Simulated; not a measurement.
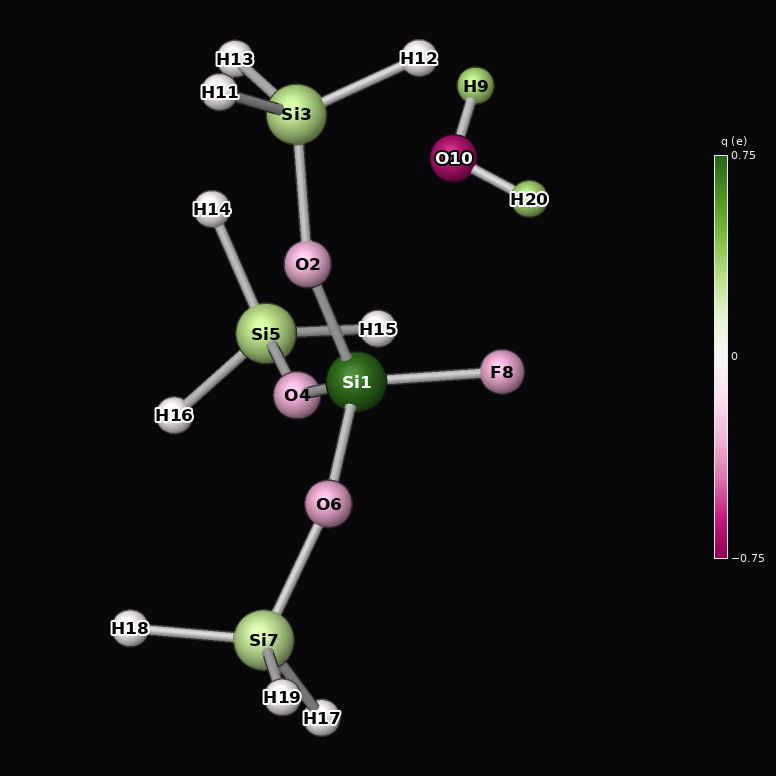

Atoms are coloured by their Mulliken charges. The computed structure is the end point of a PBE0-D4/def2-TZVP optimisation. Method: RKS PBE0-D4/def2-TZVP.

**Which atom carries the highest charge (most positive or least negative)?**

Si1 (0.72 e).

**And the lowest?**

O10 (−0.64 e).

List the Mulliken charges.

```
atom  value (e)
 Si1       0.72
  O2      −0.31
 Si3       0.29
  O4      −0.32
 Si5       0.30
  O6      −0.33
 Si7       0.27
  F8      −0.33
  H9       0.33
 O10      −0.64
 H11      −0.04
 H12      −0.04
 H13      −0.03
 H14      −0.03
 H15      −0.04
 H16      −0.04
 H17      −0.03
 H18      −0.03
 H19      −0.03
 H20       0.35
```

Mulliken values depend strongly on the basis set and can even reverse the polarity of a bond.

Timing: the PBE0-D4/def2-TZVP run behind this (20 atoms in its input) took 5.4 min (wall time) on one NVIDIA H100 GPU, with 4 threads of AMD EPYC 7R13. The host and GPU were shared, and the program was a development build.
